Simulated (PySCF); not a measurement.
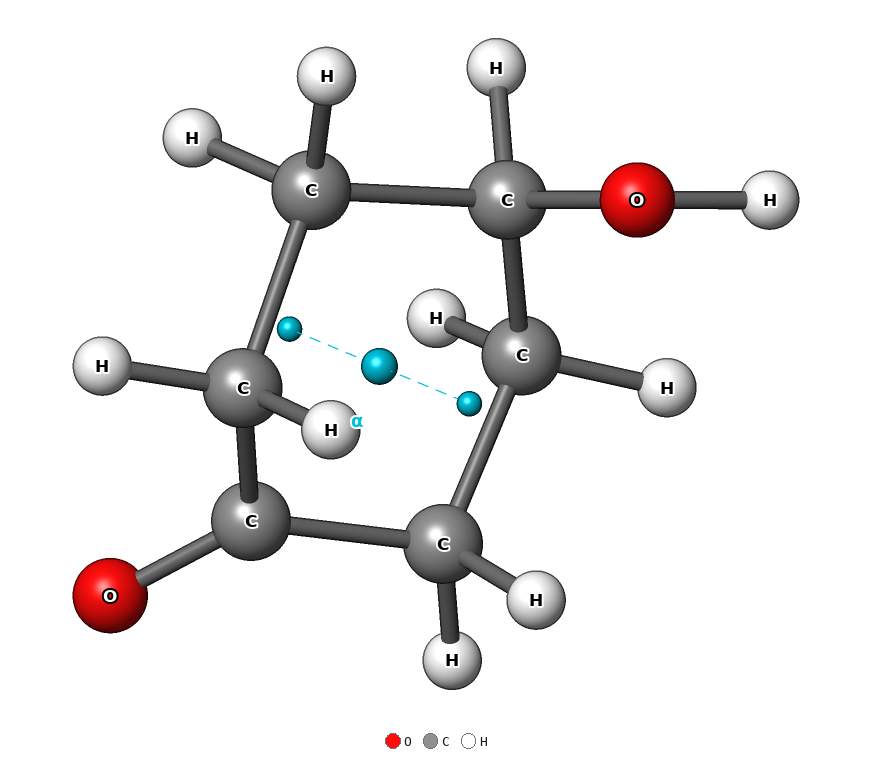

The small points mark where nucleus-independent chemical shifts (NICS) were computed: at the centre of each lettered ring and 1 Å above and below it. Geometry: a frame of a GFN2-xTB molecular-dynamics simulation, not a minimum. Properties computed with GIAO PBE0/pcSseg-1 NMR shielding, non-relativistic, gas phase (PySCF 2.14.0).

Give NICS(0), NICS(1) and the out-of-plane component NICS(1)zz for each ring (means of the two sides).

```tsv
ring	members	NICS(0)	NICS(1)	NICS(1)zz
α	C6	−0.5	−1.3	2.4
```

Values in ppm.

**What do the values say about the ring currents?**

Ring α: weak, as in a non-aromatic ring. NICS is one index among several.

Timing: the PBE0/pcSseg-1 NMR shielding run behind this (18 atoms in its input) took 30 s on one thread of Arm Neoverse V1, with a peak memory of 0.87 GiB. The host was shared with other jobs, which can slow a run.
